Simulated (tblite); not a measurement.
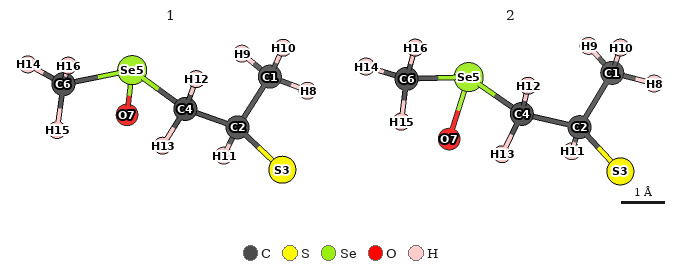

Two geometries of C₄H₉OSSe (multiplicity 2), drawn at one scale. One is the start of a relaxation, the other its converged end. A ball-and-stick model, seen at a tilt.

These are results of tblite, GFN2-xTB geometry optimisation, gas phase, not measurements. 

Question: Which geometry has the lower energy?

Answer: Structure 1 is the relaxed one. After 96 geometry steps the energy has fallen by 51.8 kJ/mol. O7 moves most after the best rigid fit: 0.80 Å. By element the largest moves are O 0.80 Å, H 0.49 Å, Se 0.28 Å, C 0.26 Å, S 0.14 Å. Some distances before and after: Se5–O7 1.641 → 1.601 Å, C2–S3 1.771 → 1.810 Å, C6–H14 1.115 → 1.088 Å, C2–C4 1.539 → 1.514 Å. Among the angles between lasting bonds that change: C6–Se5–O7 91.2° → 103.9°, C4–Se5–O7 91.7° → 103.2°, Se5–C6–H15 111.4° → 107.5°. Groups turn about C4–Se5 by about 25°. Cost: 1.1 s on 1 thread of Arm Neoverse N1, on a shared host.
